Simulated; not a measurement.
## Run report: W4S8Cl, geometry relaxation (part 1 of 3)

W4S8Cl (slab, 13 atoms in the cell), computed with DFT PBE+D3(BJ), scalar-relativistic, plane waves, PAW, PAW set soft_1, spin-polarised.

The input holds or restrains some coordinates. Forces given for the steps count only the free coordinates.

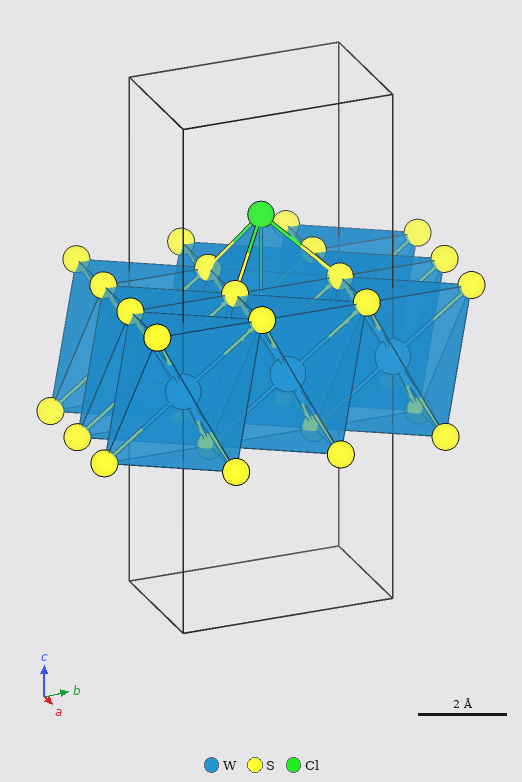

Fig. 1: The starting structure (polyhedral view of the cell of the calculation, with the vacuum cut short, seen slightly off an axis; polyhedra are completed across the faces of the cell). An atom can appear more than once, as a periodic image.

Input
```yaml
crystal:
  lattice:
    - [6.3373524862, 0.0, 0.0]
    - [-3.1686762431, 5.4883082458, 0.0]
    - [0.0, 0.0, 18.6857338511]
  atoms:
    - { symbol: W, position: [0.0, 0.0, 0.2993121367] }
    - { symbol: W, position: [0.0, 0.5, 0.2993121367] }
    - { symbol: W, position: [0.5, 0.0, 0.2993121367] }
    - { symbol: W, position: [0.5, 0.5, 0.2993121367] }
    - { symbol: S, position: [0.1666666667, 0.3333333333, 0.3845572193] }
    - { symbol: S, position: [0.1666666667, 0.8333333333, 0.3845572193] }
    - { symbol: S, position: [0.6666666667, 0.3333333333, 0.3845572193] }
    - { symbol: S, position: [0.6666666667, 0.8333333333, 0.3845572193] }
    - { symbol: S, position: [0.3333333333, 0.1666666667, 0.2140670541] }
    - { symbol: S, position: [0.3333333333, 0.6666666667, 0.2140670541] }
    - { symbol: S, position: [0.8333333333, 0.1666666667, 0.2140670541] }
    - { symbol: S, position: [0.8333333333, 0.6666666667, 0.2140670541] }
    - { symbol: Cl, position: [0.5, 0.5, 0.465198836], spin: 1.0 }
basis:
  ecutwfc: 420
kpoints:
  mp_grid: { grid: [6, 6, 1] }
hamiltonian:
  xc: pbe
  pseudopotentials: { kind: paw, paw: { folder: soft_1 } }
  dispersion: d3bj
scf:
  occupations: { method: gaussian, width: 0.1 }
output:
  forces: true
  eigenvalues: true
  populations: true
  write_density: true
  write_potential: true
  elf: true
  volumetric_format: npy
magnetization:
  spin_polarized: true
relax:
  adjacent_minimum: "off"
  f_tol: 0.025
  max_steps: 16
  constraints:
    - { sites: [0, 1, 2, 3, 4, 5, 6, 7, 8, 9, 10, 11] }
    - { sites: [12], fix: xy }
efield:
  axis: 3
  dipole_correction: true
  ramp_width: 0.04
```

Command:
```bash
dft run input.yaml --threads 4 --pin off --max-ram 12288MiB --backend cpu --events-out ev --progress --plain --runs-dir out
```

What the program printed
```
Engine: dft, aarch64-unknown-linux-gnu
Pseudopotentials: kind: paw
Pseudopotential: W, paw, valence charge 14, recommended cutoff 420 eV (normal), [file]
Pseudopotential: S, paw, valence charge 6, recommended cutoff 420 eV (normal), [file]
Pseudopotential: Cl, paw, valence charge 7, recommended cutoff 420 eV (normal), [file]
Functional definition: PBE
  parameter kappa = 0.804
  parameter beta = 0.06672455060314922
  exchange = pbe_x(kappa = kappa, mu = beta*pi^2/3)
  correlation = pbe_c(beta = beta)
Crystal: 13 atoms, lattice volume = 649.915 Å³
Basis set: ecut = 420 eV, 12747 PW (Γ), exchange–correlation on 90×90×250 points (8 copies of the dense FFT grid, shifted against one another)
Bands: 69, of which v1, the nominal top of the filled ones, is band 56 counted from 1 (55 counted from 0)
Symmetry: 6 space group operations
k-points: 7 of 36 (time reversal used)
Non-local potential: W, projectors of the file, l = 0: 3, l = 1: 2, l = 2: 2, l = 3: 1
Non-local potential: S, projectors of the file, l = 0: 2, l = 1: 2, l = 2: 1
Non-local potential: Cl, projectors of the file, l = 0: 2, l = 1: 2, l = 2: 1
PAW form: soft (Blöchl's): semilocal exchange-correlation on the pseudo side does not see the compensation charge
PAW one-centre angular grid: W, 590 points (default); XC on 64 Gauss nodes
PAW one-centre angular grid: S, 110 points (default); XC on 64 Gauss nodes
PAW one-centre angular grid: Cl, 110 points (default); XC on 64 Gauss nodes
Initial density: superposition of atomic densities (neutral atoms: chi_scale 0, normalization atom)
Starting moments: Σ|m| = 1 μB on 1 of 13 sites
Initial wavefunctions: pseudopotential atomic-orbital guess
Functional: x = pbe(κ = 0.804, μ = 0.2195149727645171), c = pbe(β = 0.06672455060314922)
SCF iter   1: F=—  HF=-49848.746573 eV  |F-HF|=—  |Δ(HF+E_count)|=         —  Δρ=1.40e-2 (↑1.39e-2 ↓1.40e-2)  dr2=5.47e0  dr2_m=9.33e-2  M=0.273 μB ∫|m|=0.589 μB  β_m=0.41  ethr=3.10e-3  p=-0.000 e·Å  D=-1.01e-7 V/Å  ΔV_dip=0.00 eV  dr2_dipole=1.60e-3  V_vac-E_F(+/−)=5.92/5.92 eV  ⟨swp⟩=9.6  Hψ=5285  notcnv=0
Mixer restart at iter 1: flushing history
efield: sawtooth ramp at fractional position 0.8196 (placed from the atoms, in the widest stretch of the axis that holds none; the zero of the levels goes with the place), width 0.0400; the density the first Hamiltonian is built on has a dipole p = -0.000 e·Å; the dipole correction subtracts the counter field D = -1.01e-7 V/Å, which shifts the + side's vacuum level by +0.00 eV against the − side's; the planar-averaged density in the ramp window peaks in size at 4.0e-7 e/Å³
preconditioner: auto → LDOS  [metal: Δε(μ)=0.002 eV  Ē_g=8.483 eV  σ=0.100 eV  W_gap=0.01  n_scr=84 (ndim 8)  ℏωp=12.9 eV  f_vac=0.610  D(μ)=6.21/eV (n_scr^D=24)]
spin=Collinear: LDOS preconditioning applied to the charge; magnetization (m = ρ↑ − ρ↓) channel mixes plain (no charge-response kernel on spin).
SCF iter   2: F=—  HF=-49847.839080 eV  |F-HF|=—  |Δ(HF+E_count)|=   9.07e-1  Δρ=9.08e-3 (↑8.96e-3 ↓9.08e-3)  dr2=2.00e0  dr2_m=5.34e-2  M=0.146 μB ∫|m|=0.473 μB  β_m=0.50  ethr=3.10e-3  p=-0.064 e·Å  D=-1.78e-2 V/Å  ΔV_dip=0.33 eV  dr2_dipole=6.57e-4  V_vac-E_F(+/−)=5.77/5.44 eV  ⟨swp⟩=2.9  Hψ=1662  notcnv=0  defer=78
density mixer auto → msr1: a metal under ldos (density of states about μ 0.92 of a free-electron gas's, 84 screened modes)
SCF iter   3: F=—  HF=-49847.612749 eV  |F-HF|=—  |Δ(HF+E_count)|=   2.26e-1  Δρ=2.44e-3 (↑2.44e-3 ↓2.24e-3)  dr2=6.33e-2  dr2_m=8.10e-3  M=0.031 μB ∫|m|=0.244 μB  β_m=0.59  ethr=1.80e-3  p=-0.124 e·Å  D=-3.45e-2 V/Å  ΔV_dip=0.64 eV  dr2_dipole=1.14e-3  V_vac-E_F(+/−)=5.70/5.05 eV  ⟨swp⟩=3.5  Hψ=1769  notcnv=0  defer=78
SCF iter   4: F=—  HF=-49847.652011 eV  |F-HF|=—  |Δ(HF+E_count)|=         —  Δρ=1.22e-3 (↑1.00e-3 ↓1.22e-3)  dr2=3.07e-2  dr2_m=4.07e-3  M=0.001 μB ∫|m|=0.083 μB  β_m=0.59  ethr=5.70e-5  p=-0.160 e·Å  D=-4.44e-2 V/Å  ΔV_dip=0.83 eV  dr2_dipole=7.73e-4  V_vac-E_F(+/−)=5.75/4.92 eV  ⟨swp⟩=2.1  Hψ=1570  notcnv=0  defer=78
SCF iter   5: F=—  HF=-49847.647016 eV  |F-HF|=—  |Δ(HF+E_count)|=   4.99e-3  Δρ=3.33e-4 (↑3.19e-4 ↓3.33e-4)  dr2=1.76e-3  dr2_m=4.45e-4  M=0.001 μB ∫|m|=0.048 μB  β_m=0.64  ethr=2.77e-5  p=-0.149 e·Å  D=-4.14e-2 V/Å  ΔV_dip=0.77 eV  dr2_dipole=3.11e-4  V_vac-E_F(+/−)=5.76/4.98 eV  ⟨swp⟩=2.0  Hψ=1303  notcnv=0  defer=78
SCF iter   6: F=—  HF=-49847.647494 eV  |F-HF|=—  |Δ(HF+E_count)|=   4.78e-4  Δρ=2.11e-4 (↑2.11e-4 ↓1.79e-4)  dr2=1.47e-3  dr2_m=1.75e-4  M=0.001 μB ∫|m|=0.029 μB  β_m=0.61  ethr=1.59e-6  p=-0.155 e·Å  D=-4.33e-2 V/Å  ΔV_dip=0.81 eV  dr2_dipole=3.86e-4  V_vac-E_F(+/−)=5.76/4.95 eV  ⟨swp⟩=2.0  Hψ=1564  notcnv=0  defer=78
SCF iter   7: F=—  HF=-49847.647488 eV  |F-HF|=—  |Δ(HF+E_count)|=   6.48e-6  Δρ=1.37e-4 (↑1.07e-4 ↓1.37e-4)  dr2=3.13e-4  dr2_m=6.59e-5  M=0.000 μB ∫|m|=0.019 μB  β_m=0.58  ethr=1.32e-6  p=-0.152 e·Å  D=-4.24e-2 V/Å  ΔV_dip=0.79 eV  dr2_dipole=4.84e-6  V_vac-E_F(+/−)=5.76/4.96 eV  ⟨swp⟩=2.0  Hψ=1142  notcnv=0  defer=78
SCF iter   8: F=—  HF=-49847.647484 eV  |F-HF|=—  |Δ(HF+E_count)|=   4.23e-6  Δρ=6.16e-5 (↑6.16e-5 ↓5.14e-5)  dr2=6.81e-5  dr2_m=1.44e-5  M=0.000 μB ∫|m|=0.010 μB  β_m=0.50  ethr=2.82e-7  p=-0.152 e·Å  D=-4.22e-2 V/Å  ΔV_dip=0.79 eV  dr2_dipole=7.03e-7  V_vac-E_F(+/−)=5.76/4.97 eV  ⟨swp⟩=2.0  Hψ=1516  notcnv=0  defer=78
SCF iter   9: F=—  HF=-49847.647484 eV  |F-HF|=—  |Δ(HF+E_count)|=   3.78e-8  Δρ=2.84e-5 (↑2.40e-5 ↓2.84e-5)  dr2=9.44e-6  dr2_m=3.24e-6  M=0.000 μB ∫|m|=0.006 μB  β_m=0.49  ethr=6.13e-8  p=-0.151 e·Å  D=-4.22e-2 V/Å  ΔV_dip=0.79 eV  dr2_dipole=5.99e-8  V_vac-E_F(+/−)=5.76/4.97 eV  ⟨swp⟩=2.1  Hψ=1450  notcnv=0  defer=78
SCF iter  10: F=—  HF=-49847.647488 eV  |F-HF|=—  |Δ(HF+E_count)|=   3.86e-6  Δρ=1.26e-5 (↑1.26e-5 ↓1.11e-5)  dr2=5.90e-7  dr2_m=6.75e-7  M=0.000 μB ∫|m|=0.003 μB  β_m=0.55  ethr=8.50e-9  p=-0.151 e·Å  D=-4.21e-2 V/Å  ΔV_dip=0.79 eV  dr2_dipole=8.60e-9  V_vac-E_F(+/−)=5.76/4.97 eV  ⟨swp⟩=2.4  Hψ=1661  notcnv=0  defer=78
SCF iter  11: F=—  HF=-49847.647490 eV  |F-HF|=—  |Δ(HF+E_count)|=   2.01e-6  Δρ=6.23e-6 (↑4.51e-6 ↓6.23e-6)  dr2=3.49e-7  dr2_m=1.39e-7  M=0.000 μB ∫|m|=0.001 μB  β_m=0.55  ethr=5.32e-10  p=-0.151 e·Å  D=-4.21e-2 V/Å  ΔV_dip=0.79 eV  dr2_dipole=4.88e-8  V_vac-E_F(+/−)=5.76/4.97 eV  ⟨swp⟩=2.9  Hψ=2080  notcnv=0  defer=78
SCF iter  12: F=—  HF=-49847.647490 eV  |F-HF|=—  |Δ(HF+E_count)|=   4.50e-7  Δρ=2.32e-6 (↑2.26e-6 ↓2.32e-6)  dr2=2.99e-8  dr2_m=2.86e-8  M=0.000 μB ∫|m|=0.001 μB  β_m=0.56  ethr=3.15e-10  p=-0.151 e·Å  D=-4.21e-2 V/Å  ΔV_dip=0.79 eV  dr2_dipole=2.75e-10  V_vac-E_F(+/−)=5.76/4.97 eV  ⟨swp⟩=22.2  Hψ=9731  notcnv=0
SCF iter  13: F=-49847.647490 eV  HF=-49847.647490 eV  |F-HF|=1.66e-8  |Δ(HF+E_count)|=   2.04e-8  Δρ=1.24e-6 (↑1.24e-6 ↓1.23e-6)  dr2=1.14e-8  dr2_m=8.19e-9  M=0.000 μB ∫|m|=0.000 μB  ethr=2.69e-11  p=-0.151 e·Å  D=-4.21e-2 V/Å  ΔV_dip=0.79 eV  dr2_dipole=3.35e-11  V_vac-E_F(+/−)=5.76/4.97 eV  ⟨swp⟩=10.5  Hψ=6954  notcnv=0
WARN: the starting moments were not kept: the SCF closed with an absolute magnetisation of 3.2e-4 μB, where they sum to 1 μB in size (1 site). That is at most 0.1 of that sum. Measured as dr2_m measures the in/out step, that magnetisation stands 6.5e-9 eV from none, at or under the dr2_threshold of 1.6e-5 eV: it is no larger than a step whose dr2_m would equal this threshold. The system may hold no moment; this SCF shows only that its start led to no more than that. To try another start: raise the starting moments (crystal.atoms[].spin, magnetization.per_species, magnetization.initial_magnetization, or on a non-collinear deck that types none of these the spinor_matrix: blocks that start its atoms; where the total moment is fixed, keep their sum and leave initial_magnetization as it is; typed ones take the place of any that the run laid by itself, positive ones on a crystal's lanthanoids without a Hubbard term where scf.initial_density.shell_occupations: [] is typed) or, if the notice of its spin-set hold's release reads "site moments contracting" or "site moments show no strong build", lengthen the hold (scf.mixing.spin_hold: { on: { confirm: 4 } }). Each may lead to a state that holds a moment. A second SCF, from the converged charge density, with the starting moments and any scf.initial_density.shell_occupations laid on it anew, would have followed, and was not run: the deck does not ask for one (magnetization.retry_lost_moments is false, the default). To let it run, set magnetization.retry_lost_moments: true and run the deck again, where that key's refused combinations let it; where memory then withholds it, that run's warning says so.
SCF 1 converged in 13 iterations: F = -49847.647490 eV  dr2 = 1.14e-8
  greatest PAW one-centre occupation: 0.999 electrons in one spin orbital (limit 2), on the W atom at site 2 (counted from 0), in its partial waves of l = 0
relax step   1: F+E_penalty+E_count = -49847.64749008 eV  Δ(F+E_penalty+E_count) = +0.000e0 eV  max|allowed force component| = 5.913e0 eV/Å  Δτ_max = 0.0000 Å  (13 SCF iters, dr2 threshold 1.56e-5 eV, accepted)
Initial density: handed on by an earlier stage of this run
Starting moments: Σ|m| = 1 μB on 1 of 13 sites; this step starts from the density that it was given
Initial wavefunctions: those handed on with the density
iter 1 solved again at ethr=2.59e-4 eV; its pass at ethr=3.10e-3 eV (dr2=2.88e-1 eV) is discarded
```

The PBE+D3(BJ) relaxation behind this (13 atoms in its input) took 3.1 min on 4 threads of Arm Neoverse V1, with a peak memory of 1.6 GiB. The host was shared with other jobs. The program was a development build.
